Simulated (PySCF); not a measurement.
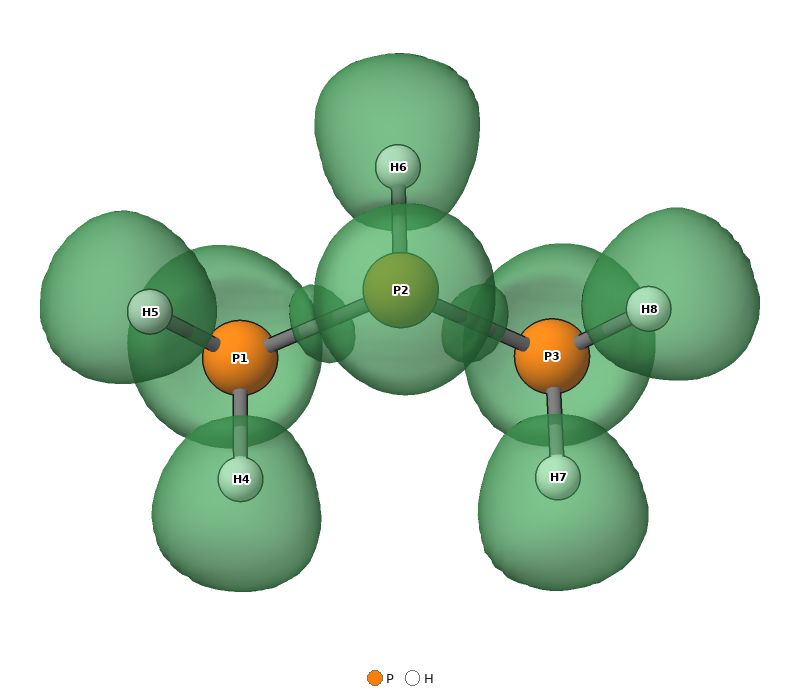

*H$_{5}$P$_{3}$ (SMILES PPP). Isosurface of the electron localisation function at 0.85 (green), seen across its widest extent. Only the valence region is drawn (cores and ρ < 0.01 e/Å³ removed).*

Geometry: GFN2-xTB.

Method: PySCF, CAM-B3LYP/def2-SVPD, SCF density, gas phase.

```yaml
atoms:
  - { symbol: P, position_ang: [1.6562, 0.0327, -0.5251] }
  - { symbol: P, position_ang: [-0.0179, -0.3085, 0.8106] }
  - { symbol: P, position_ang: [-1.5838, -0.1692, -0.6834] }
  - { symbol: H, position_ang: [1.5901, 1.4200, -0.3880] }
  - { symbol: H, position_ang: [2.5899, -0.0759, 0.5023] }
  - { symbol: H, position_ang: [0.0732, -1.7008, 0.7120] }
  - { symbol: H, position_ang: [-1.7070, 1.2142, -0.5461] }
  - { symbol: H, position_ang: [-2.5916, -0.4031, 0.2486] }
```

Where are the electrons localised?

At this value the surface marks out two regions between bonded P–P atoms (shared pairs), five regions around hydrogen nuclei and three lobes on P, pointing away from the bonds (lone pairs).

Values along some short contacts:
P–P (2.17 Å): the ELF peaks at about 0.95 between the atoms (a covalent bond). P–H (1.39 Å): the ELF climbs to about 1 towards the hydrogen, as it does in any bond to H.

Timing: the TDDFT CAM-B3LYP/def2-SVPD run behind this (8 atoms in its input) needed 6.2 s of wall time on one thread (processor not recorded).
